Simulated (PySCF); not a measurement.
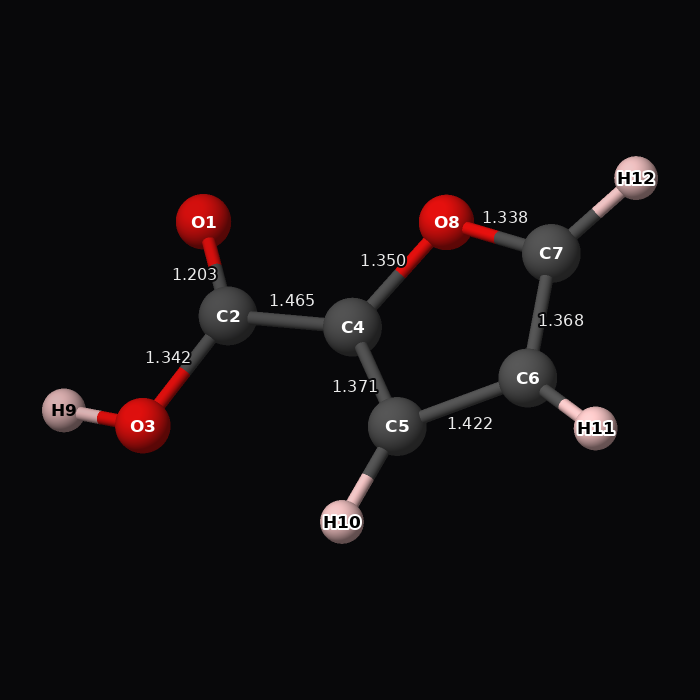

Bond lengths are marked in Å; every bond is drawn as one stick. The geometry was computed by an optimisation with PBE0-D3(BJ)/def2-SVP. No frequency run is at hand to confirm it as a minimum.

Which of the marked bonds are single, double, triple or aromatic?

Answer. O1–C2 double; C2–O3 single; C2–C4 single; C4–C5 aromatic; C4–O8 aromatic; C5–C6 aromatic; C6–C7 aromatic; C7–O8 aromatic.

Write the SMILES.

Answer. O=C(O)c1ccco1

Run time: the PBE0-D3(BJ)/def2-SVP geometry optimisation behind this (12 atoms in its input) took 55 s on one thread (processor not recorded).
